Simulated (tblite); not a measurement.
# Geometry relaxation of Si$_{3}$PH$_{7}$O

The run: geometry relaxation of Si$_{3}$PH$_{7}$O, multiplicity 3, SMILES [SiH3]O[Si]P[SiH3]. Method and program: GFN2-xTB geometry optimisation, gas phase (tblite 0.8.0).

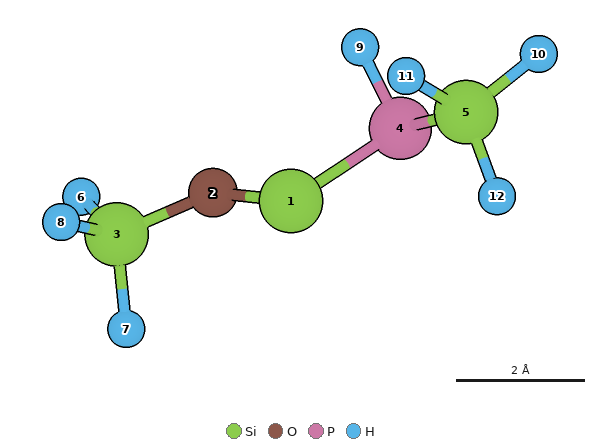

Figure 1. The structure as given in the input (ball-and-stick view, seen at a tilt; atoms are numbered from 1 in the order of the input). Bond lengths as drawn: H–P 1.42 Å, H–Si 1.45 to 1.50 Å, O–Si 1.66 to 1.68 Å and P–Si 2.21 to 2.22 Å.

## Results in brief

| quantity | value |
| --- | --- |
| outcome | converged |
| total energy | −417.7363 eV |
| hardware | 1 CPU thread, shared host |
| wall time | 4.1 s |
| peak memory | 0.18 GiB |

## The input
```
{"job": {"kind": "relax", "xc": "GFN2-xTB", "basis": "xTB"}, "charge": 0, "multiplicity": 3}
Si    -0.077624    -0.460548    -0.456891
O     -1.615218    -0.091944     0.036030
Si    -3.136045    -0.794506     0.114602
P      1.061403     1.445472    -0.406423
Si     3.048871     0.486925    -0.334777
H     -4.088548     0.142748     0.680586
H     -3.570458    -1.157596    -1.278241
H     -3.065603    -2.024215     0.882208
H      0.923222     1.706007     0.982295
H      4.084640     1.498719    -0.099148
H      3.088625    -0.512637     0.764702
H      3.325134    -0.215594    -1.620388
```

The first line tells a small driver script what to run in tblite; the rest is the geometry in Å.

Command:
```bash
OMP_NUM_THREADS=1 python <driver script> task.json out
```

## What the program printed
```
step      E/eV     max force
  0    -417.40551    1.498
  1    -417.47341    0.776
  2    -417.50834    0.609
  3    -417.51877    0.471
  4    -417.53833    0.312
  5    -417.54760    0.289
  6    -417.55771    0.273
  7    -417.56265    0.193
  8    -417.56599    0.132
  9    -417.56792    0.132
 10    -417.57018    0.173
 11    -417.57436    0.221
 12    -417.58148    0.288
 13    -417.59022    0.315
 14    -417.59686    0.200
 15    -417.60020    0.181
 16    -417.60240    0.167
 17    -417.60647    0.242
 18    -417.61296    0.354
 19    -417.62022    0.301
 20    -417.62401    0.138
 21    -417.62601    0.126
 22    -417.62787    0.158
 23    -417.63032    0.215
 24    -417.63425    0.258
 25    -417.63779    0.224
 26    -417.63983    0.132
 27    -417.64126    0.110
 28    -417.64240    0.112
 29    -417.64331    0.087
 30    -417.64422    0.090
 31    -417.64568    0.113
 32    -417.64786    0.170
 33    -417.65034    0.162
 34    -417.65221    0.113
 35    -417.65306    0.097
 36    -417.65406    0.138
 37    -417.65497    0.126
 38    -417.66000    0.166
 39    -417.66231    0.161
 40    -417.66511    0.134
 41    -417.66632    0.129
 42    -417.66768    0.115
 43    -417.66969    0.164
 44    -417.67333    0.244
 45    -417.67700    0.239
 46    -417.67941    0.134
 47    -417.68076    0.103
 48    -417.68164    0.099
 49    -417.68275    0.131
 50    -417.68487    0.158
 51    -417.68820    0.162
 52    -417.69085    0.169
 53    -417.69283    0.102
 54    -417.69358    0.099
 55    -417.69424    0.086
 56    -417.69496    0.084
 57    -417.69706    0.123
 58    -417.69875    0.115
 59    -417.70019    0.073
 60    -417.70064    0.041
 61    -417.70093    0.044
 62    -417.70128    0.055
 63    -417.70162    0.062
 64    -417.70192    0.058
 65    -417.70219    0.048
 66    -417.70242    0.039
 67    -417.70256    0.027
 68    -417.70272    0.032
 69    -417.70287    0.034
 70    -417.70308    0.042
 71    -417.70335    0.050
 72    -417.70366    0.049
 73    -417.70394    0.040
 74    -417.70415    0.035
 75    -417.70430    0.036
 76    -417.70447    0.034
 77    -417.70477    0.049
 78    -417.70529    0.073
 79    -417.70607    0.080
 80    -417.70688    0.069
 81    -417.70746    0.055
 82    -417.70786    0.045
 83    -417.70822    0.057
 84    -417.70877    0.065
 85    -417.70962    0.102
 86    -417.71066    0.140
 87    -417.71157    0.130
 88    -417.71249    0.066
 89    -417.71308    0.056
 90    -417.71363    0.076
 91    -417.71431    0.101
 92    -417.71527    0.094
 93    -417.71633    0.092
 94    -417.71707    0.070
 95    -417.71728    0.070
 96    -417.71765    0.052
 97    -417.71801    0.067
 98    -417.71863    0.062
 99    -417.71997    0.125
100    -417.72066    0.123
101    -417.72190    0.085
102    -417.72299    0.071
103    -417.72387    0.092
104    -417.72449    0.152
105    -417.72527    0.083
106    -417.72580    0.061
107    -417.72634    0.062
108    -417.72708    0.082
109    -417.72761    0.079
110    -417.72820    0.086
111    -417.72840    0.140
112    -417.72934    0.133
113    -417.72987    0.084
114    -417.73079    0.061
115    -417.73137    0.064
116    -417.73207    0.081
117    -417.73267    0.092
118    -417.73327    0.066
119    -417.73354    0.105
120    -417.73400    0.041
121    -417.73433    0.033
122    -417.73458    0.032
123    -417.73466    0.025
124    -417.73474    0.021
125    -417.73484    0.023
126    -417.73491    0.030
127    -417.73497    0.021
128    -417.73500    0.022
129    -417.73504    0.017
130    -417.73508    0.013
131    -417.73510    0.012
132    -417.73511    0.014
133    -417.73513    0.015
134    -417.73516    0.013
135    -417.73519    0.017
136    -417.73523    0.021
137    -417.73528    0.023
138    -417.73534    0.027
139    -417.73542    0.032
140    -417.73551    0.036
141    -417.73559    0.031
142    -417.73565    0.022
143    -417.73570    0.018
144    -417.73574    0.021
145    -417.73579    0.020
146    -417.73584    0.020
147    -417.73590    0.021
148    -417.73596    0.022
149    -417.73603    0.028
150    -417.73610    0.030
151    -417.73616    0.022
152    -417.73619    0.012
153    -417.73622    0.014
154    -417.73625    0.016
155    -417.73628    0.026
156    -417.73630    0.017
157    -417.73631    0.009
158    -417.73632    0.007
```

## Trajectory as extended XYZ (Å, eV, eV/Å), 18 of the 28 frames kept, from step=0 to step=158
```
12
Properties=species:S:1:pos:R:3:forces:R:3 step=0 energy=-417.40551
Si   -0.0776   -0.4605   -0.4569   -0.3870  -0.2290   0.1640
O    -1.6152   -0.0919    0.0360   -1.2380  -0.8410  -0.0460
Si   -3.1360   -0.7945    0.1146    0.7000   0.3230  -0.9170
P     1.0614    1.4455   -0.4064   -0.1960   0.6600   0.1800
Si    3.0489    0.4869   -0.3348    0.5470  -0.6230   0.0470
H    -4.0885    0.1427    0.6806    0.1780   0.2500   0.1060
H    -3.5705   -1.1576   -1.2782    0.2860   0.1950   0.5230
H    -3.0656   -2.0242    0.8822    0.1730  -0.1080   0.1660
H     0.9232    1.7060    0.9823    0.2200  -0.1530  -0.3460
H     4.0846    1.4987   -0.0991   -0.0970  -0.0010  -0.0170
H     3.0886   -0.5126    0.7647    0.0270   0.2410  -0.2660
H     3.3251   -0.2156   -1.6204   -0.2130   0.2860   0.4070
12
Properties=species:S:1:pos:R:3:forces:R:3 step=12 energy=-417.58148
Si   -0.0913   -0.4530   -0.3761    0.0790  -0.1170   0.0320
O    -1.6780   -0.2192   -0.0376   -0.1470  -0.1160  -0.0420
Si   -3.1769   -0.8327    0.0646   -0.0520  -0.0130   0.1240
P     1.0539    1.4809   -0.4098    0.2330  -0.0270  -0.0100
Si    3.0667    0.4802   -0.3177   -0.2350   0.1660  -0.0110
H    -3.9663    0.2329    0.6916    0.1020  -0.0980  -0.0850
H    -3.6086   -1.1635   -1.2975   -0.0140   0.0050   0.1080
H    -3.0801   -2.0414    0.9077   -0.0460   0.1860  -0.1590
H     1.0332    1.6935    0.9633    0.0060   0.0650   0.1020
H     4.0679    1.5191   -0.0882    0.0310   0.0270  -0.0100
H     3.1068   -0.4969    0.7666    0.0150  -0.0340   0.0310
H     3.2511   -0.1770   -1.6022    0.0300  -0.0450  -0.0800
12
Properties=species:S:1:pos:R:3:forces:R:3 step=18 energy=-417.61296
Si   -0.0410   -0.4870   -0.2788   -0.0270  -0.0390   0.0630
O    -1.6699   -0.3561   -0.1445    0.1480  -0.0310  -0.0470
Si   -3.1996   -0.8447    0.0427   -0.0200  -0.0090  -0.0200
P     1.0649    1.4767   -0.3663   -0.2760   0.1180   0.0280
Si    3.0516    0.5065   -0.3269    0.3300  -0.1300  -0.0090
H    -3.8569    0.2908    0.6709   -0.0730   0.0570   0.0120
H    -3.7232   -1.1909   -1.2744   -0.0380   0.0420  -0.0690
H    -3.1699   -2.0351    0.8854   -0.0050  -0.0490   0.0790
H     1.1280    1.7526    1.0012   -0.0580   0.0310   0.0350
H     4.0598    1.5456   -0.0880   -0.0280  -0.0460  -0.0740
H     3.1271   -0.4736    0.7622    0.0060   0.0130  -0.0600
H     3.2075   -0.1619   -1.6189    0.0410   0.0420   0.0620
12
Properties=species:S:1:pos:R:3:forces:R:3 step=30 energy=-417.64422
Si   -0.0152   -0.5344   -0.0829   -0.0100  -0.0430   0.0530
O    -1.6411   -0.5683   -0.2794   -0.0100  -0.0070   0.0260
Si   -3.2108   -0.8601    0.0084   -0.0150   0.0630   0.0200
P     1.0300    1.4509   -0.2912   -0.0370   0.0060  -0.0200
Si    3.0662    0.5318   -0.3369   -0.0280   0.0010  -0.0140
H    -3.7692    0.3433    0.6243    0.0180  -0.0060  -0.0030
H    -3.8269   -1.1349   -1.2886    0.0550  -0.0160  -0.0010
H    -3.2603   -2.0058    0.9176   -0.0140   0.0150  -0.0460
H     1.1370    1.8129    1.0588   -0.0080  -0.0320  -0.0120
H     4.0772    1.5705   -0.1619    0.0280   0.0710   0.0230
H     3.1734   -0.4638    0.7259    0.0330  -0.0350   0.0600
H     3.2180   -0.1193   -1.6297   -0.0140  -0.0180  -0.0870
12
Properties=species:S:1:pos:R:3:forces:R:3 step=36 energy=-417.65406
Si   -0.0361   -0.5702    0.0805    0.1000  -0.0910   0.0260
O    -1.6220   -0.6673   -0.3044   -0.0180   0.0450   0.0280
Si   -3.2071   -0.8402   -0.0119   -0.0690  -0.0480   0.0440
P     1.0052    1.3889   -0.2734   -0.0530   0.0320  -0.0090
Si    3.0710    0.5390   -0.3531    0.0590  -0.0050  -0.0020
H    -3.7079    0.3831    0.6091    0.0000   0.0380  -0.0210
H    -3.8127   -1.1090   -1.3109    0.0240   0.0240  -0.0510
H    -3.3244   -1.9737    0.9032   -0.0200  -0.0160  -0.0020
H     1.1213    1.7903    1.0596    0.0350   0.0260   0.0090
H     4.0643    1.6081   -0.1846   -0.0850  -0.0360  -0.0150
H     3.2308   -0.4463    0.7228    0.0120   0.0240  -0.0740
H     3.1960   -0.0799   -1.6724    0.0140   0.0070   0.0650
12
Properties=species:S:1:pos:R:3:forces:R:3 step=48 energy=-417.68164
Si   -0.0162   -0.7448    0.3625    0.0660   0.0740   0.0020
O    -1.5796   -0.7809   -0.1044    0.0070  -0.0330   0.0050
Si   -3.1959   -0.8048   -0.0367   -0.0810   0.0560   0.0120
P     0.9274    1.2076   -0.2181    0.0350   0.0370  -0.0360
Si    3.0582    0.5591   -0.3956   -0.0440  -0.0310  -0.0250
H    -3.6563    0.4670    0.5264    0.0110  -0.0380  -0.0280
H    -3.6631   -0.9988   -1.4085    0.0540   0.0070   0.0060
H    -3.5078   -1.9293    0.8378   -0.0790  -0.0520   0.0270
H     1.1286    1.7797    1.0427   -0.0130  -0.0340   0.0410
H     3.9190    1.7334   -0.2531    0.0090  -0.0020   0.0110
H     3.3654   -0.4354    0.6340    0.0210   0.0180   0.0140
H     3.1987   -0.0298   -1.7224    0.0150  -0.0040  -0.0300
12
Properties=species:S:1:pos:R:3:forces:R:3 step=60 energy=-417.70064
Si   -0.0214   -0.7821    0.5608   -0.0100  -0.0120   0.0050
O    -1.5899   -0.9622    0.1484   -0.0250   0.0070   0.0170
Si   -3.1916   -0.7978   -0.0428    0.0030   0.0110  -0.0110
P     0.8923    1.1266   -0.1841    0.0360  -0.0080   0.0060
Si    3.0457    0.5751   -0.4525    0.0290   0.0010  -0.0080
H    -3.6002    0.5136    0.4602    0.0120   0.0110  -0.0030
H    -3.4428   -0.9224   -1.4774    0.0160  -0.0050  -0.0090
H    -3.7837   -1.8791    0.7385    0.0100  -0.0270   0.0030
H     1.1581    1.7246    1.0507   -0.0210   0.0230   0.0270
H     3.8258    1.8048   -0.3080    0.0120   0.0050  -0.0220
H     3.4815   -0.3896    0.5595   -0.0380  -0.0100   0.0110
H     3.2047    0.0113   -1.7888   -0.0250   0.0060  -0.0150
12
Properties=species:S:1:pos:R:3:forces:R:3 step=66 energy=-417.70242
Si   -0.0238   -0.7964    0.5813    0.0270   0.0280   0.0040
O    -1.6003   -0.9699    0.2002    0.0190   0.0010   0.0070
Si   -3.1921   -0.7948   -0.0452   -0.0060   0.0150   0.0150
P     0.8941    1.1115   -0.1745   -0.0150  -0.0070   0.0100
Si    3.0506    0.5791   -0.4616   -0.0220  -0.0200   0.0070
H    -3.5978    0.5208    0.4534    0.0020  -0.0130  -0.0210
H    -3.3976   -0.9165   -1.4875   -0.0020   0.0030  -0.0060
H    -3.8089   -1.8775    0.7164    0.0050  -0.0080  -0.0100
H     1.1506    1.7256    1.0563    0.0040  -0.0060  -0.0010
H     3.8246    1.8129   -0.3245    0.0170   0.0030  -0.0140
H     3.4796   -0.3879    0.5505   -0.0050  -0.0070   0.0070
H     3.1994    0.0160   -1.8002   -0.0230   0.0120   0.0000
12
Properties=species:S:1:pos:R:3:forces:R:3 step=78 energy=-417.70529
Si   -0.0005   -0.7835    0.5802   -0.0380   0.0390  -0.0040
O    -1.5944   -0.9479    0.2675    0.0360   0.0100  -0.0120
Si   -3.1770   -0.7981   -0.0480    0.0220  -0.0140   0.0040
P     0.8885    1.1500   -0.1543   -0.0450  -0.0390  -0.0130
Si    3.0265    0.5742   -0.4641    0.0630   0.0330  -0.0190
H    -3.6133    0.5143    0.4287   -0.0020  -0.0020   0.0020
H    -3.3455   -0.9209   -1.4957    0.0150   0.0040  -0.0110
H    -3.8004   -1.8987    0.6815    0.0030   0.0050   0.0060
H     1.1616    1.7417    1.0807    0.0080   0.0210   0.0440
H     3.8520    1.7815   -0.3530   -0.0380  -0.0370  -0.0020
H     3.4430   -0.3993    0.5465   -0.0030  -0.0120   0.0060
H     3.1378    0.0095   -1.8054   -0.0210  -0.0070  -0.0010
12
Properties=species:S:1:pos:R:3:forces:R:3 step=84 energy=-417.70877
Si    0.0002   -0.7486    0.6677   -0.0140   0.0060   0.0060
O    -1.5708   -0.9699    0.2905   -0.0090   0.0260  -0.0240
Si   -3.1427   -0.8043   -0.0696   -0.0160   0.0630   0.0040
P     0.8716    1.1724   -0.1037    0.0190   0.0210   0.0480
Si    2.9968    0.5702   -0.4802   -0.0460  -0.0340   0.0210
H    -3.6017    0.5085    0.3952    0.0340  -0.0440  -0.0090
H    -3.2699   -0.9103   -1.5240    0.0250  -0.0170   0.0180
H    -3.7850   -1.8976    0.6507   -0.0170  -0.0280  -0.0040
H     1.1752    1.7671    1.1262    0.0120  -0.0040  -0.0260
H     3.8677    1.7410   -0.3911   -0.0060   0.0500  -0.0230
H     3.4166   -0.4067    0.5266   -0.0020  -0.0290  -0.0150
H     3.0205    0.0010   -1.8239    0.0200  -0.0090   0.0020
12
Properties=species:S:1:pos:R:3:forces:R:3 step=96 energy=-417.71765
Si   -0.0314   -0.6299    0.9893   -0.0520  -0.0030   0.0020
O    -1.5216   -0.9848    0.4273    0.0190   0.0120   0.0320
Si   -3.0307   -0.8083   -0.1382   -0.0090   0.0210   0.0090
P     0.8310    1.2377    0.0931    0.0020  -0.0090   0.0020
Si    2.8682    0.5341   -0.5259   -0.0200   0.0220  -0.0170
H    -3.5399    0.4946    0.2933    0.0020  -0.0030  -0.0510
H    -2.9292   -0.9159   -1.5941   -0.0200   0.0220   0.0140
H    -3.7869   -1.8992    0.4672    0.0210  -0.0380   0.0030
H     1.2841    1.8304    1.2711    0.0180  -0.0210   0.0160
H     3.7883    1.6710   -0.5703    0.0150   0.0090   0.0050
H     3.3549   -0.4789    0.4127    0.0090   0.0100   0.0030
H     2.6916   -0.0280   -1.8611    0.0150  -0.0220  -0.0190
12
Properties=species:S:1:pos:R:3:forces:R:3 step=102 energy=-417.72299
Si   -0.0731   -0.5743    1.1604   -0.0610  -0.0280  -0.0060
O    -1.5339   -0.9691    0.5494    0.0290   0.0240  -0.0050
Si   -2.9807   -0.8029   -0.1627   -0.0140  -0.0240  -0.0370
P     0.8139    1.2350    0.1813    0.0040   0.0190  -0.0010
Si    2.8101    0.5215   -0.5653    0.0580  -0.0100  -0.0200
H    -3.5381    0.4979    0.2038   -0.0200   0.0130   0.0040
H    -2.7719   -0.8886   -1.6113    0.0200  -0.0050   0.0500
H    -3.7533   -1.9197    0.3701   -0.0050  -0.0050   0.0000
H     1.3366    1.8083    1.3395    0.0360  -0.0260  -0.0340
H     3.7263    1.6616   -0.6550   -0.0140  -0.0230   0.0070
H     3.3487   -0.4921    0.3478   -0.0040   0.0350  -0.0140
H     2.5938   -0.0548   -1.8933   -0.0290   0.0300   0.0580
12
Properties=species:S:1:pos:R:3:forces:R:3 step=114 energy=-417.73079
Si   -0.1601   -0.3754    1.4313    0.0010  -0.0130  -0.0030
O    -1.5065   -0.8725    0.6566   -0.0530   0.0260  -0.0120
Si   -2.8673   -0.8100   -0.2243    0.0320  -0.0300  -0.0080
P     0.8254    1.3296    0.3577    0.0500   0.0220   0.0280
Si    2.6758    0.4768   -0.6075   -0.0270  -0.0040  -0.0110
H    -3.5578    0.4507    0.0500   -0.0060  -0.0250  -0.0050
H    -2.4569   -0.8957   -1.6275    0.0000   0.0150   0.0100
H    -3.6186   -1.9825    0.2124   -0.0050   0.0150   0.0150
H     1.5127    1.7975    1.4723   -0.0200  -0.0170  -0.0240
H     3.6396    1.5559   -0.8276    0.0030  -0.0080  -0.0110
H     3.2590   -0.5573    0.2503    0.0100   0.0040  -0.0050
H     2.2331   -0.0943   -1.8792    0.0150   0.0150   0.0240
12
Properties=species:S:1:pos:R:3:forces:R:3 step=126 energy=-417.73491
Si   -0.1983   -0.2286    1.5440    0.0050   0.0070   0.0010
O    -1.5357   -0.6960    0.7371    0.0070   0.0040   0.0060
Si   -2.8010   -0.8221   -0.2639   -0.0160  -0.0240  -0.0060
P     0.8773    1.4250    0.4666    0.0070   0.0000   0.0140
Si    2.5877    0.4427   -0.6248   -0.0040  -0.0060   0.0020
H    -3.6551    0.3516   -0.0893   -0.0050   0.0140   0.0020
H    -2.2584   -0.8858   -1.6218   -0.0070  -0.0020  -0.0080
H    -3.4600   -2.0579    0.1477    0.0030   0.0010  -0.0040
H     1.6451    1.7763    1.5675    0.0010   0.0020  -0.0090
H     3.5922    1.4535   -0.9593   -0.0020  -0.0060   0.0010
H     3.1803   -0.6121    0.2004    0.0100   0.0050  -0.0010
H     2.0044   -0.1239   -1.8396    0.0010   0.0070   0.0020
12
Properties=species:S:1:pos:R:3:forces:R:3 step=132 energy=-417.73511
Si   -0.1973   -0.2237    1.5411   -0.0030   0.0010   0.0040
O    -1.5339   -0.6905    0.7316    0.0110   0.0040   0.0020
Si   -2.8020   -0.8250   -0.2653   -0.0110   0.0080  -0.0030
P     0.8815    1.4317    0.4703    0.0020   0.0010  -0.0030
Si    2.5850    0.4403   -0.6216    0.0030  -0.0010  -0.0030
H    -3.6561    0.3499   -0.0898    0.0000  -0.0060   0.0000
H    -2.2669   -0.8902   -1.6261   -0.0020  -0.0020  -0.0050
H    -3.4544   -2.0626    0.1498   -0.0040  -0.0040   0.0020
H     1.6527    1.7814    1.5688   -0.0010  -0.0020   0.0070
H     3.5930    1.4452   -0.9610    0.0060   0.0060  -0.0010
H     3.1805   -0.6134    0.2031    0.0010   0.0000  -0.0020
H     1.9964   -0.1204   -1.8363    0.0000  -0.0050   0.0030
12
Properties=species:S:1:pos:R:3:forces:R:3 step=144 energy=-417.73574
Si   -0.2042   -0.2062    1.5144    0.0030  -0.0040   0.0010
O    -1.5222   -0.6716    0.6750   -0.0030   0.0030  -0.0050
Si   -2.8292   -0.8329   -0.2665   -0.0030  -0.0040  -0.0080
P     0.9029    1.4439    0.4647   -0.0040   0.0000  -0.0010
Si    2.6121    0.4449   -0.6112   -0.0010   0.0040  -0.0160
H    -3.6901    0.3329   -0.0721   -0.0090   0.0060   0.0050
H    -2.3489   -0.9087   -1.6474    0.0050  -0.0040   0.0110
H    -3.4525   -2.0716    0.1898   -0.0020   0.0000  -0.0020
H     1.6590    1.7782    1.5781    0.0060   0.0010   0.0040
H     3.6207    1.4491   -0.9528    0.0000  -0.0020   0.0030
H     3.2026   -0.6086    0.2155    0.0110  -0.0030   0.0170
H     2.0281   -0.1265   -1.8228   -0.0030   0.0030  -0.0080
12
Properties=species:S:1:pos:R:3:forces:R:3 step=150 energy=-417.73610
Si   -0.1990   -0.2314    1.4687    0.0130   0.0000   0.0070
O    -1.5254   -0.6819    0.6354   -0.0050  -0.0040   0.0020
Si   -2.8656   -0.8366   -0.2587   -0.0260   0.0140   0.0050
P     0.9074    1.4312    0.4389    0.0070  -0.0060   0.0010
Si    2.6504    0.4547   -0.6059   -0.0040  -0.0090   0.0150
H    -3.7111    0.3373   -0.0385    0.0030  -0.0070  -0.0050
H    -2.4251   -0.9215   -1.6514   -0.0010  -0.0080  -0.0010
H    -3.4900   -2.0648    0.2254    0.0090   0.0030  -0.0090
H     1.6418    1.7727    1.5654    0.0020   0.0020  -0.0070
H     3.6530    1.4711   -0.9241    0.0100   0.0120  -0.0020
H     3.2394   -0.5858    0.2409   -0.0050   0.0070  -0.0080
H     2.1027   -0.1223   -1.8317   -0.0030  -0.0030   0.0010
12
Properties=species:S:1:pos:R:3:forces:R:3 step=158 energy=-417.73632
Si   -0.1932   -0.2508    1.4444    0.0030   0.0020   0.0010
O    -1.5372   -0.6802    0.6279    0.0000   0.0020   0.0000
Si   -2.8866   -0.8348   -0.2530   -0.0050  -0.0050   0.0020
P     0.9107    1.4200    0.4257   -0.0010  -0.0010  -0.0010
Si    2.6716    0.4609   -0.6035    0.0020  -0.0030   0.0050
H    -3.7291    0.3394   -0.0266    0.0030  -0.0010  -0.0030
H    -2.4624   -0.9286   -1.6505    0.0000   0.0030   0.0020
H    -3.5037   -2.0637    0.2375   -0.0010  -0.0010  -0.0010
H     1.6374    1.7687    1.5551   -0.0020   0.0010   0.0000
H     3.6682    1.4881   -0.9089    0.0010   0.0010  -0.0010
H     3.2591   -0.5733    0.2511    0.0030   0.0000  -0.0050
H     2.1437   -0.1229   -1.8347   -0.0020   0.0000   0.0010
```

Hardware: one thread of Arm Neoverse V1. The machine was shared with other jobs.
